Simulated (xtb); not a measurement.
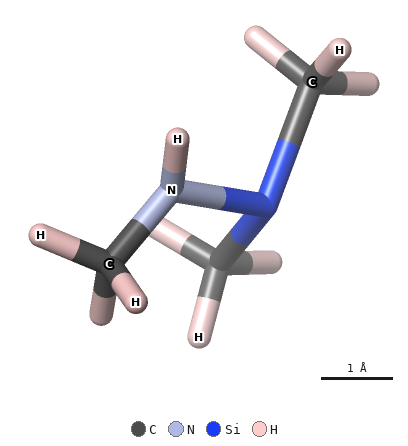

**Figure 1.** The input geometry (stick view, seen at a tilt). Bond lengths as drawn: C–H 1.08 to 1.10 Å, C–N 1.44 Å, C–Si 1.90 to 1.91 Å, H–N 1.01 Å and N–Si 1.74 Å.

## Run report: C$_{3}$H$_{10}$NSi, geometry relaxation (part 1 of 5)

The run: geometry relaxation of C$_{3}$H$_{10}$NSi, multiplicity 2. Method and program: GFN1-xTB (xtb 6.7.1).

The geometry comes from this level: GFN2-xTB.

## What the program printed
```
* xtb version 6.7.1
   ID    Z sym.   atoms
    1    6 C      1, 4, 5
    2    7 N      2
    3   14 Si     3
    4    1 H      6-15

           -------------------------------------------------
          |                Calculation Setup                |
           -------------------------------------------------

          program call               : xtb mol.xyz --gfn 1 --ohess vtight --input detailed.inp
          coordinate file            : mol.xyz
          omp threads                :                     1

           -------------------------------------------------
          |                 G F N 1 - x T B                 |
           -------------------------------------------------

      * Hamiltonian:
        H0-scaling (s, p, d)           1.850000    2.250000    2.000000
        zeta-weighting                 0.000000
      * Dispersion:
        s8                             2.400000
        a1                             0.630000
        a2                             5.000000
        s9                             0.000000
      * Repulsion:
        kExp                           1.500000
        rExp                           1.000000
      * Coulomb:
        alpha                          2.000000
        third order                    atomic
        anisotropic                    false
      * Halogen bond correction:
        rad-scale                      1.300000
        damping                        0.440000

          ...................................................
          :                      SETUP                      :
          :.................................................:
          :  # basis functions                  46          :
          :  # atomic orbitals                  45          :
          :  # shells                           31          :
          :  # electrons                        31          :
          :  # halogen bonds                     0          :
          :  max. iterations                   250          :
          :  Hamiltonian                  GFN1-xTB          :
          :  restarted?                      false          :
          :  GBSA solvation                  false          :
          :  PC potential                    false          :
          :  electronic temp.          300.0000000     K    :
          :  accuracy                    1.0000000          :
          :  -> integral cutoff          0.2500000E+02      :
          :  -> integral neglect         0.1000000E-07      :
          :  -> SCF convergence          0.1000000E-05 Eh   :
          :  -> wf. convergence          0.2000000E-04 e    :
          :  Broyden damping             0.4000000          :
          :  net charge                          0          :
          :  unpaired electrons                  1          :
          ...................................................

 iter      E             dE          RMSdq      gap      omega  full diag
   1    -16.9137258 -0.169137E+02  0.734E+00    3.84       0.0  T
   2    -16.9419288 -0.282029E-01  0.454E+00    3.83       1.0  T
   3    -16.9403388  0.158992E-02  0.697E-01    3.98       1.0  T
   4    -16.9437738 -0.343499E-02  0.150E-01    3.93       1.0  T
   5    -16.9438852 -0.111425E-03  0.196E-02    3.93       1.3  T
   6    -16.9438891 -0.382160E-05  0.820E-03    3.93       3.1  T
   7    -16.9438892 -0.106876E-06  0.267E-03    3.92       9.7  T
   8    -16.9438892 -0.758599E-08  0.405E-04    3.93      63.7  T
   9    -16.9438892 -0.119745E-08  0.581E-05    3.92     444.6  T
  10    -16.9438892 -0.294307E-10  0.118E-05    3.92    2191.5  T

   *** convergence criteria satisfied after 10 iterations ***

         #    Occupation            Energy/Eh            Energy/eV
      -------------------------------------------------------------
         1        2.0000           -0.7361103             -20.0306
       ...           ...                  ...                  ...
        10        2.0000           -0.4954091             -13.4808
        11        2.0000           -0.4932834             -13.4229
        12        2.0000           -0.4923948             -13.3987
        13        2.0000           -0.4500060             -12.2453
        14        2.0000           -0.4216543             -11.4738
        15        2.0000           -0.4003424             -10.8939
        16        1.0000           -0.2988717              -8.1327 (HOMO)
        17                         -0.1546316              -4.2077 (LUMO)
        18                         -0.1449650              -3.9447
        19                         -0.1193107              -3.2466
        20                         -0.1136800              -3.0934
        21                         -0.0861214              -2.3435
       ...                                ...                  ...
        45                          1.1405400              31.0357
      -------------------------------------------------------------
                  HL-Gap            0.1442401 Eh            3.9250 eV
             Fermi-level           -0.2881793 Eh           -7.8418 eV

 SCC (total)                   0 d,  0 h,  0 min,  0.019 sec
 SCC setup                      ...        0 min,  0.000 sec (  0.737%)
 Dispersion                     ...        0 min,  0.000 sec (  0.337%)
 classical contributions        ...        0 min,  0.000 sec (  0.149%)
 integral evaluation            ...        0 min,  0.004 sec ( 22.271%)
 iterations                     ...        0 min,  0.005 sec ( 26.977%)
 molecular gradient             ...        0 min,  0.009 sec ( 48.109%)
 printout                       ...        0 min,  0.000 sec (  1.337%)

         :::::::::::::::::::::::::::::::::::::::::::::::::::::
         ::                     SUMMARY                     ::
         :::::::::::::::::::::::::::::::::::::::::::::::::::::
         :: total energy             -16.731741394010 Eh    ::
         :: gradient norm              0.030882233589 Eh/a0 ::
         :: HOMO-LUMO gap              3.924972408339 eV    ::
         ::.................................................::
         :: SCC energy               -16.943889185891 Eh    ::
         :: -> electrostatic           0.017156147707 Eh    ::
         :: repulsion energy           0.217519915611 Eh    ::
         :: dispersion energy         -0.005372123730 Eh    ::
         :: halogen bond corr.         0.000000000000 Eh    ::
         :: add. restraining           0.000000000000 Eh    ::
         :: total charge              -0.000000000000 e     ::
         :::::::::::::::::::::::::::::::::::::::::::::::::::::

      -----------------------------------------------------------
     |                   =====================                   |
     |                        A N C O P T                        |
     |                   =====================                   |
     |               Approximate Normal Coordinate               |
     |                Rational Function Optimizer                |
      -----------------------------------------------------------
      -----------------------------------------------------------
     |                   =====================                   |
     |                        A N C O P T                        |
     |                   =====================                   |
     |               Approximate Normal Coordinate               |
     |                Rational Function Optimizer                |
      -----------------------------------------------------------

          ...................................................
          :                      SETUP                      :
          :.................................................:
          :   optimization level         verytight          :
          :   max. optcycles                   300          :
          :   ANC micro-cycles                  20          :
          :   degrees of freedom                39          :
          :.................................................:
          :   RF solver                   davidson          :
          :   write xtbopt.log                true          :
          :   linear?                        false          :
          :   energy convergence         0.1000000E-06 Eh   :
          :   grad. convergence          0.2000000E-03 Eh/α :
          :   maxmium RF displ.          1.0000000          :
          :   Hlow (freq-cutoff)         0.1000000E-01      :
          :   Hmax (freq-cutoff)         5.0000000          :
          :   S6 in model hess.         20.0000000          :
          ...................................................

generating ANC from exact Hessian ...
Using Lindh-Hessian (1995)
 Shifting diagonal of input Hessian by    7.7127003924528925E-003
 Lowest  eigenvalues of input Hessian
    0.000000    0.000000    0.000000    0.000000    0.000000    0.000000
    0.010000    0.011443    0.011732    0.012398    0.012719    0.014167
    0.023176    0.030896    0.040878    0.041803    0.042407    0.048604
 Highest eigenvalues
    1.089489    1.094141    1.112542    1.133406    1.421790    1.567807

........................................................................
.............................. CYCLE    1 ..............................
........................................................................

 iter      E             dE          RMSdq      gap      omega  full diag
   1    -16.9438892 -0.169439E+02  0.436E-06    3.92       0.0  T
   2    -16.9438892 -0.181188E-12  0.122E-06    3.92   21125.9  T
   3    -16.9438892  0.284217E-13  0.796E-07    3.92   32428.1  T
     SCC iter.                  ...        0 min,  0.002 sec
     gradient                   ...        0 min,  0.011 sec
 * total energy  :   -16.7317414 Eh     change       -0.8917311E-12 Eh
   gradient norm :     0.0308820 Eh/α   predicted     0.0000000E+00 (-100.00%)
   displ. norm   :     0.2302736 α      lambda       -0.3666485E-02
   maximum displ.:     0.1130288 α      in ANC's #8, #6, #15, ...

........................................................................
.............................. CYCLE    2 ..............................
........................................................................

 iter      E             dE          RMSdq      gap      omega  full diag
   1    -16.9350274 -0.169350E+02  0.821E-02    3.97       0.0  T
   2    -16.9350328 -0.540553E-05  0.461E-02    3.97       1.0  T
   3    -16.9350332 -0.417153E-06  0.719E-03    3.97       3.6  T
   4    -16.9350333 -0.105599E-06  0.270E-03    3.97       9.6  T
   5    -16.9350333 -0.129773E-07  0.801E-04    3.97      32.3  T
   6    -16.9350333 -0.148314E-08  0.202E-04    3.97     127.7  T
   7    -16.9350333 -0.639275E-10  0.203E-05    3.97    1271.2  T
   8    -16.9350333 -0.245137E-11  0.833E-06    3.97    3100.7  T
     SCC iter.                  ...        0 min,  0.004 sec
     gradient                   ...        0 min,  0.011 sec
 * total energy  :   -16.7341030 Eh     change       -0.2361620E-02 Eh
   gradient norm :     0.0111781 Eh/α   predicted    -0.1930453E-02 ( -18.26%)
   displ. norm   :     0.1912778 α      lambda       -0.8954369E-03
   maximum displ.:     0.1031287 α      in ANC's #8, #6, #7, ...

........................................................................
.............................. CYCLE    3 ..............................
........................................................................

 iter      E             dE          RMSdq      gap      omega  full diag
   1    -16.9299980 -0.169300E+02  0.391E-02    3.97       0.0  T
   2    -16.9299992 -0.120890E-05  0.209E-02    3.97       1.2  T
   3    -16.9299993 -0.126256E-06  0.383E-03    3.97       6.7  T
   4    -16.9299993 -0.849393E-08  0.104E-03    3.97      24.8  T
   5    -16.9299993 -0.138346E-08  0.318E-04    3.97      81.2  T
   6    -16.9299993 -0.101725E-09  0.903E-05    3.97     285.9  T
   7    -16.9299993 -0.273488E-10  0.126E-05    3.97    2054.8  T
     SCC iter.                  ...        0 min,  0.003 sec
     gradient                   ...        0 min,  0.009 sec
 * total energy  :   -16.7346444 Eh     change       -0.5414332E-03 Eh
   gradient norm :     0.0053130 Eh/α   predicted    -0.4640994E-03 ( -14.28%)
   displ. norm   :     0.1088726 α      lambda       -0.1943338E-03
   maximum displ.:     0.0648176 α      in ANC's #6, #7, #2, ...

........................................................................
.............................. CYCLE    4 ..............................
........................................................................

 iter      E             dE          RMSdq      gap      omega  full diag
   1    -16.9301899 -0.169302E+02  0.777E-03    3.96       0.0  T
   2    -16.9301902 -0.309123E-06  0.295E-03    3.96       8.8  T
   3    -16.9301902 -0.123799E-07  0.103E-03    3.96      25.1  T
   4    -16.9301902 -0.334630E-09  0.287E-04    3.96      89.8  T
   5    -16.9301902 -0.724043E-10  0.539E-05    3.96     479.4  T
   6    -16.9301902 -0.229861E-11  0.162E-05    3.96    1597.6  T
     SCC iter.                  ...        0 min,  0.003 sec
     gradient                   ...        0 min,  0.010 sec
 * total energy  :   -16.7347881 Eh     change       -0.1436450E-03 Eh
   gradient norm :     0.0043098 Eh/α   predicted    -0.9831787E-04 ( -31.55%)
   displ. norm   :     0.1433499 α      lambda       -0.1747403E-03
   maximum displ.:     0.0957197 α      in ANC's #6, #7, #2, ...

........................................................................
.............................. CYCLE    5 ..............................
........................................................................

 iter      E             dE          RMSdq      gap      omega  full diag
   1    -16.9318214 -0.169318E+02  0.715E-03    3.96       0.0  T
   2    -16.9318216 -0.136877E-06  0.380E-03    3.96       6.8  T
   3    -16.9318216 -0.554949E-08  0.101E-03    3.96      25.6  T
   4    -16.9318216 -0.248769E-08  0.336E-04    3.96      76.9  T
   5    -16.9318216 -0.275978E-09  0.584E-05    3.96     442.0  T
   6    -16.9318216 -0.187725E-10  0.185E-05    3.96    1398.4  T
     SCC iter.                  ...        0 min,  0.003 sec
     gradient                   ...        0 min,  0.011 sec
 * total energy  :   -16.7349086 Eh     change       -0.1204986E-03 Eh
   gradient norm :     0.0042958 Eh/α   predicted    -0.8916449E-04 ( -26.00%)
   displ. norm   :     0.1362829 α      lambda       -0.1045860E-03
   maximum displ.:     0.0976039 α      in ANC's #6, #7, #2, ...

........................................................................
.............................. CYCLE    6 ..............................
........................................................................

 iter      E             dE          RMSdq      gap      omega  full diag
   1    -16.9329927 -0.169330E+02  0.646E-03    3.95       0.0  T
   2    -16.9329929 -0.165467E-06  0.350E-03    3.95       7.4  T
   3    -16.9329929 -0.459182E-08  0.153E-03    3.95      16.9  T
   4    -16.9329929 -0.269027E-08  0.195E-04    3.95     132.6  T
   5    -16.9329929 -0.160313E-09  0.823E-05    3.95     313.6  T
     SCC iter.                  ...        0 min,  0.003 sec
     gradient                   ...        0 min,  0.010 sec
 * total energy  :   -16.7349884 Eh     change       -0.7976574E-04 Eh
   gradient norm :     0.0040128 Eh/α   predicted    -0.5326446E-04 ( -33.22%)
   displ. norm   :     0.1859915 α      lambda       -0.1132666E-03
   maximum displ.:     0.1320513 α      in ANC's #6, #7, #2, ...

........................................................................
.............................. CYCLE    7 ..............................
........................................................................

 iter      E             dE          RMSdq      gap      omega  full diag
   1    -16.9334790 -0.169335E+02  0.803E-03    3.96       0.0  T
   2    -16.9334796 -0.513447E-06  0.343E-03    3.96       7.5  T
   3    -16.9334796 -0.168207E-07  0.190E-03    3.96      13.6  T
   4    -16.9334796 -0.169366E-08  0.378E-04    3.96      68.4  T
   5    -16.9334796 -0.520792E-09  0.107E-04    3.96     242.3  T
   6    -16.9334796 -0.160369E-10  0.291E-05    3.96     886.3  T
     SCC iter.                  ...        0 min,  0.003 sec
     gradient                   ...        0 min,  0.010 sec
 * total energy  :   -16.7350671 Eh     change       -0.7877865E-04 Eh
   gradient norm :     0.0025443 Eh/α   predicted    -0.5859159E-04 ( -25.63%)
   displ. norm   :     0.1240222 α      lambda       -0.5174403E-04
   maximum displ.:     0.0792829 α      in ANC's #6, #7, #5, ...

........................................................................
.............................. CYCLE    8 ..............................
........................................................................
```

The xtb run behind this (15 atoms in its input) took 2.5 s on one thread of Intel Xeon Platinum 8259CL (Skylake/Cascade Lake). Command: `xtb mol.xyz --gfn 1 --ohess vtight --input detailed.inp > mol.out 2> xtb.err`. The host was shared with other jobs.
